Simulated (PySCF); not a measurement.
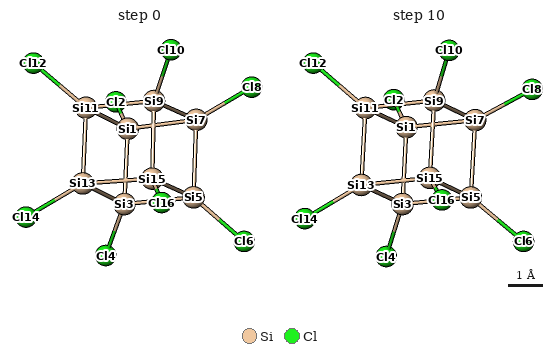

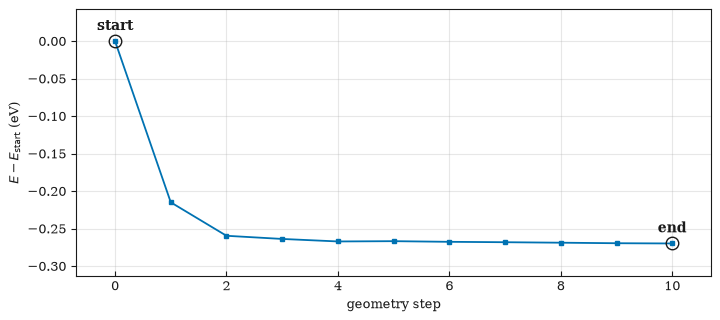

First and last geometry of a relaxation of Si₈Cl₈, with the history of the run. The picture is a ball-and-stick view, seen face on.

The start comes from GFN2-xTB. Its atoms were then displaced at random by about 0.03 Å.

Method: PBE0-D3(BJ)/def2-SVP geometry optimisation, gas phase in PySCF. 

**What do the curves and the structures tell?**

It converged. After 10 geometry steps the energy has fallen by 0.270 eV. Cl16 moves most after the best rigid fit: 0.100 Å. By element the largest moves are Cl 0.100 Å, Si 0.081 Å. Among the contacts that change: Si1–Cl2 2.142 → 2.059 Å, Si3–Cl4 1.989 → 2.060 Å, Si1–Si3 2.314 → 2.384 Å, Si13–Si15 2.452 → 2.391 Å. Among the angles between lasting bonds that change: Cl14–Si13–Si15 122.6° → 126.9°, Si1–Si11–Cl12 128.5° → 124.2°, Si3–Si1–Si11 93.7° → 89.8°.

The PBE0-D3(BJ)/def2-SVP geometry optimisation behind this (16 atoms in its input) needed 11 min (wall time) on 2 threads of Intel Xeon Platinum 8488C, with a peak memory of 3.5 GiB. The host was shared, so the time is rough.
